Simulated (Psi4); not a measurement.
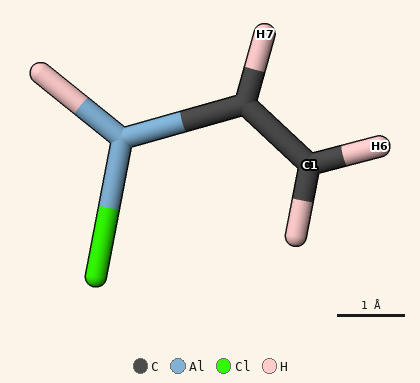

Fig. 1: The structure as given in the input (stick view, seen on its broad side; atoms are numbered from 1 in the order of the input). Sticks mark near contacts. Bond lengths as drawn: Al–C 1.93 Å, Al–Cl 2.10 Å, Al–H 1.58 Å, C–C 1.34 Å and C–H 1.09 Å.

**C2H4AlCl: single-point calculation**

The run: single-point calculation of C2H4AlCl, multiplicity 3. Method and program: wB97M-V/def2-SVP, UKS (Psi4 1.11).

The geometry is that of the parent species in another charge or spin state. The geometry comes from this level: PBE0-D4/def2-TZVP.

### The program's output
```
=> Loading Basis Set <=

    Name: DEF2-SVP
    Role: ORBITAL
    Keyword: BASIS

         ---------------------------------------------------------
                                   SCF
                              UKS Reference
                        1 Threads,   2098 MiB Core
         ---------------------------------------------------------

  ==> Geometry <==

    Molecular point group: c1
    Full point group: C1

    Geometry (in Angstrom), charge = 0, multiplicity = 3:

       Center              X                  Y                   Z               Mass
    ------------   -----------------  -----------------  -----------------  -----------------
         C            0.023279231323     2.315308964173     0.009841552058    12.000000000000
         C            0.839379231323     1.490408964173     0.670741552058    12.000000000000
         AL           0.663379231323    -0.425791035827     0.533141552058    26.981538530000
         CL          -0.880420768677    -1.144591035827    -0.702458447942    34.968852682000
         H           -0.772420768677     1.941808964173    -0.630558447942     1.007825032230
         H            0.106979231323     3.398508964173     0.073841552058     1.007825032230
         H            1.610579231323     1.947508964173     1.291241552058     1.007825032230
         H            1.571579231323    -1.488291035827     1.262041552058     1.007825032230

  Running in c1 symmetry.

  Rotational constants: A =      0.28788  B =      0.08789  C =      0.06733 [cm^-1]
  Rotational constants: A =   8630.52959  B =   2634.93917  C =   2018.64093 [MHz]
  Nuclear repulsion =  172.957670444223368

  Charge       = 0
  Multiplicity = 3
  Electrons    = 46
  Nalpha       = 24
  Nbeta        = 22

  ==> Algorithm <==

  SCF Algorithm Type is PK.
  DIIS enabled.
  MOM disabled.
  Fractional occupation disabled.
  Guess Type is SAD.
  Energy threshold   = 1.00e-09
  Density threshold  = 1.00e-08
  Integral threshold = 1.00e-12

  ==> Primary Basis <==

  Basis Set: DEF2-SVP
    Blend: DEF2-SVP
    Number of shells: 40
    Number of basis functions: 84
    Number of Cartesian functions: 88
    Spherical Harmonics?: true
    Max angular momentum: 2

  ==> DFT Potential <==

   => LibXC <=

    Version 7.1.2

   => Composite Functional: WB97M-V <=

    wB97M-V Hyb-GGA Exchange-Correlation Functional

    Deriv               =              1
    GGA                 =           TRUE
    Meta                =           TRUE

    Exchange Hybrid     =           TRUE
    MP2 Hybrid          =          FALSE

   => Exchange-Correlation Functionals <=

    1.0000   wB97M-V exchange-correlation functional

   => Exact (HF) Exchange <=

    0.8500            HF,LR [omega = 0.3000]
    0.1500               HF

   => LibXC Density Thresholds  <==

    XC_HYB_MGGA_XC_WB97M_V:  1.00E-13

   => VV10 Non-Local Parameters <=

    VV10 B              =     6.0000E+00
    VV10 C              =     1.0000E-02

   => Molecular Quadrature <=

    Radial Scheme          =       TREUTLER
    Pruning Scheme         =           NONE
    Nuclear Scheme         =       TREUTLER

    Blocking Scheme        =         OCTREE
    BS radius alpha        =              1
    Pruning alpha          =              1
    Radial Points          =             99
    Spherical Points       =            590
    Total Points           =         443153
    Total Blocks           =           3162
    Max Points             =            256
    Max Functions          =             82
    Weights Tolerance      =       1.00E-15

  ==> Integral Setup <==

  Using in-core PK algorithm.
   Calculation information:
      Number of atoms:                   8
      Number of AO shells:              40
      Number of primitives:             80
      Number of atomic orbitals:        88
      Number of basis functions:        84

      Integral cutoff                 1.00e-12
      Number of threads:                 1

  Performing in-core PK
  Using 19122705 doubles for integral storage.
  We computed 292894 shell quartets total.
  Whereas there are 336610 unique shell quartets.

  Computing range-separated integrals for PK
  We computed 292894 wK shell quartets total.
  Whereas there are 336610 wK unique shell quartets.

  ==> DiskJK: Disk-Based J/K Matrices <==

    J tasked:                  Yes
    K tasked:                  Yes
    wK tasked:                 Yes
    Omega:               3.000E-01
    Memory [MiB]:              379
    Schwarz Cutoff:          1E-12

  Cached 50.0% of DFT collocation blocks in 1.001 [GiB].

  Minimum eigenvalue in the overlap matrix is 3.4371762706E-03.
  Reciprocal condition number of the overlap matrix is 6.5198602066E-04.
    Using symmetric orthogonalization.

  ==> Pre-Iterations <==

  SCF Guess: Superposition of Atomic Densities via on-the-fly atomic UHF (no occupation information).

   -------------------------
    Irrep   Nso     Nmo
   -------------------------
     A         84      84
   -------------------------
    Total      84      84
   -------------------------

  ==> Iterations <==

                        Total Energy        Delta E     RMS |[F,P]|

   @UKS iter SAD:  -780.11114656981840   -7.80111e+02   0.00000e+00
   @UKS iter   1:  -780.39814375395088   -2.86997e-01   8.05988e-03 DIIS/ADIIS
   @UKS iter   2:  -780.15416746487858    2.43976e-01   1.09243e-02 DIIS/ADIIS
   @UKS iter   3:  -780.74330231974454   -5.89135e-01   2.11633e-03 DIIS/ADIIS
   @UKS iter   4:  -780.77154825692708   -2.82459e-02   3.01055e-04 DIIS/ADIIS
   @UKS iter   5:  -780.77297572225837   -1.42747e-03   1.38914e-04 DIIS/ADIIS
   @UKS iter   6:  -780.77323932806075   -2.63606e-04   7.98498e-05 DIIS
   @UKS iter   7:  -780.77338209565357   -1.42768e-04   2.78858e-05 DIIS
   @UKS iter   8:  -780.77341018322829   -2.80876e-05   8.97617e-06 DIIS
   @UKS iter   9:  -780.77341304928530   -2.86606e-06   3.33973e-06 DIIS
   @UKS iter  10:  -780.77341340424368   -3.54958e-07   1.63154e-06 DIIS
   @UKS iter  11:  -780.77341347428535   -7.00417e-08   9.17281e-07 DIIS
   @UKS iter  12:  -780.77341351425412   -3.99688e-08   7.35533e-07 DIIS
   @UKS iter  13:  -780.77341356553768   -5.12836e-08   4.94021e-07 DIIS
   @UKS iter  14:  -780.77341360189087   -3.63532e-08   1.72536e-07 DIIS
   @UKS iter  15:  -780.77341360526157   -3.37070e-09   5.11362e-08 DIIS
   @UKS iter  16:  -780.77341360536218   -1.00613e-10   1.48521e-08 DIIS
   @UKS iter  17:  -780.77341360536661   -4.43379e-12   5.59920e-09 DIIS
  Energy and wave function converged.

  ==> Post-Iterations <==

   Electrons on quadrature grid:
      Nalpha   =   24.0000007512 ; deviation = 7.512e-07
      Nbeta    =   22.0000007374 ; deviation = 7.374e-07
      Ntotal   =   46.0000014886 ; deviation = 1.489e-06

   @Spin Contamination Metric:   4.437736237E-03
   @S^2 Expected:                2.000000000E+00
   @S^2 Observed:                2.004437736E+00
   @S   Expected:                1.000000000E+00
   @S   Observed:                1.000000000E+00

    Orbital Energies [Eh]
    ---------------------

    Alpha Occupied:

       1A   -101.814334     2A    -56.304787     3A    -10.385433
       4A    -10.381508     5A     -9.616100     6A     -7.324192
       7A     -7.321116     8A     -7.320304     9A     -4.296914
      10A     -2.817224    11A     -2.812602    12A     -2.809386
      13A     -0.927156    14A     -0.911687    15A     -0.703232
      16A     -0.599322    17A     -0.550382    18A     -0.502531
      19A     -0.468399    20A     -0.432623    21A     -0.423670
      22A     -0.417261    23A     -0.388266    24A     -0.227935

    Alpha Virtual:

      25A      0.050822    26A      0.080173    27A      0.117744
      28A      0.139162    29A      0.178168    30A      0.186588
      31A      0.213770    32A      0.239578    33A      0.339516
      34A      0.376992    35A      0.406437    36A      0.435635
      37A      0.477838    38A      0.478950    39A      0.507897
      40A      0.534635    41A      0.552903    42A      0.587184
      43A      0.590852    44A      0.653718    45A      0.657981
      46A      0.684150    47A      0.710606    48A      0.723816
      49A      0.742553    50A      0.759535    51A      0.812184
      52A      0.863193    53A      0.903486    54A      0.904461
      55A      0.921674    56A      0.945934    57A      1.024709
      58A      1.057900    59A      1.083637    60A      1.136749
      61A      1.239434    62A      1.253120    63A      1.306718
      64A      1.431073    65A      1.537645    66A      1.628111
      67A      1.669634    68A      1.690499    69A      1.721189
      70A      1.770391    71A      1.862771    72A      1.871880
      73A      1.929097    74A      2.060947    75A      2.093648
      76A      2.138986    77A      2.341087    78A      2.356712
      79A      2.430457    80A      2.468102    81A      2.777368
      82A      2.806930    83A      2.997303    84A      3.208042

    Beta Occupied:

       1A   -101.814177     2A    -56.304319     3A    -10.375265
       4A    -10.368076     5A     -9.615952     6A     -7.324154
       7A     -7.320492     8A     -7.320221     9A     -4.296356
      10A     -2.815133    11A     -2.812327    12A     -2.809242
      13A     -0.913584    14A     -0.878945    15A     -0.672145
      16A     -0.581525    17A     -0.533293    18A     -0.496447
      19A     -0.431056    20A     -0.416791    21A     -0.415786
      22A     -0.381272

    Beta Virtual:

      23A     -0.109495    24A      0.029808    25A      0.080070
      26A      0.117429    27A      0.134298    28A      0.148190
      29A      0.183425    30A      0.190476    31A      0.216074
      32A      0.246132    33A      0.349048    34A      0.377718
      35A      0.415530    36A      0.440453    37A      0.484526
      38A      0.491875    39A      0.534423    40A      0.538723
      41A      0.565034    42A      0.601390    43A      0.623948
      44A      0.676795    45A      0.697088    46A      0.700222
      47A      0.726264    48A      0.748728    49A      0.760381
      50A      0.772024    51A      0.834243    52A      0.872417
      53A      0.905859    54A      0.922808    55A      0.931691
      56A      0.947839    57A      1.029650    58A      1.059683
      59A      1.085949    60A      1.144057    61A      1.247450
      62A      1.302533    63A      1.359562    64A      1.431793
      65A      1.581425    66A      1.630881    67A      1.682182
      68A      1.695741    69A      1.753675    70A      1.802148
      71A      1.891077    72A      1.915428    73A      1.995584
      74A      2.106100    75A      2.110801    76A      2.172752
      77A      2.395909    78A      2.406242    79A      2.461515
      80A      2.548258    81A      2.823425    82A      2.875137
      83A      3.056422    84A      3.270450

    Final Occupation by Irrep:
              A
    DOCC [    22 ]
    SOCC [     2 ]
    NA   [    24 ]
    NB   [    22 ]

  @UKS Final Energy:  -780.77341360536661

   => Energetics <=

    Nuclear Repulsion Energy =            172.9576704442233677
    One-Electron Energy =               -1420.9843499914018139
    Two-Electron Energy =                 511.6164745380007730
    DFT Exchange-Correlation Energy =     -44.5515711868691255
    Empirical Dispersion Energy =           0.0000000000000000
    VV10 Nonlocal Energy =                  0.1883625906802829
    Total Energy =                       -780.7734136053663860

  UHF NO Occupations:
  HONO-2 :   22  A 1.9991796
  HONO-1 :   23  A 1.0000000
  HONO-0 :   24  A 1.0000000
  LUNO+0 :   25  A 0.0008204
  LUNO+1 :   26  A 0.0005487
  LUNO+2 :   27  A 0.0003970
  LUNO+3 :   28  A 0.0002379

Computation Completed

Properties will be evaluated at   0.000000,   0.000000,   0.000000 [a0]

Properties computed using the SCF density matrix

 Multipole Moments:

 ------------------------------------------------------------------------------------
     Multipole            Electronic (a.u.)      Nuclear  (a.u.)        Total (a.u.)
 ------------------------------------------------------------------------------------

 L = 1.  Multiply by 2.5417464519 to convert [e a0] to [Debye]
 Dipole X            :         -2.2033853            2.5500808            0.3466955
 Dipole Y            :         -5.9827765            6.8795713            0.8967948
 Dipole Z            :         -1.7446870            2.0203277            0.2756408
 Magnitude           :                                                    1.0002083

 ------------------------------------------------------------------------------------

	total time  =        329 seconds =       5.48 minutes
```

### Standard output
```
energy: -21245.926755 eV
```

This output came from the following input.

### The input (c2h4alcl_ase.py)
```python
import numpy as np
from ase.calculators.psi4 import Psi4
from ase.io import read

atoms = read('c2h4alcl.xyz')
calc = Psi4(atoms=atoms, method='wb97m-v', basis='def2-SVP', memory='2200MB', num_threads=1, charge=0, multiplicity=3, label='c2h4alcl', reference='uks')
calc.psi4.set_options({'puream': True, 'e_convergence': 1e-09, 'd_convergence': 1e-08, 'scf_type': 'pk', 'dft_radial_points': 99, 'dft_spherical_points': 590, 'maxiter': 100})
atoms.calc = calc

print(f'energy: {atoms.get_potential_energy():.6f} eV')
```

### File c2h4alcl.xyz
```
8
C2H4AlCl
C     -0.360500     1.303800    -0.310600
C      0.455600     0.478900     0.350300
Al     0.279600    -1.437300     0.212700
Cl    -1.264200    -2.156100    -1.022900
H     -1.156200     0.930300    -0.951000
H     -0.276800     2.387000    -0.246600
H      1.226800     0.936000     0.970800
H      1.187800    -2.499800     0.941600
```

Run as:
```bash
python c2h4alcl_ase.py
```

### Key numbers

```json
{"quantity": "outcome", "value": "converged"}
{"quantity": "total energy", "value": "−780.773414 hartree"}
{"quantity": "basis functions", "value": "84"}
{"quantity": "⟨S²⟩", "value": "2.004"}
{"quantity": "dipole moment", "value": "2.54 D"}
{"quantity": "hardware", "value": "1 thread of AMD EPYC (Zen 3), 176 GiB of memory available, shared host"}
{"quantity": "wall time", "value": "5.5 min"}
{"quantity": "peak memory", "value": "1.4 GiB"}
```
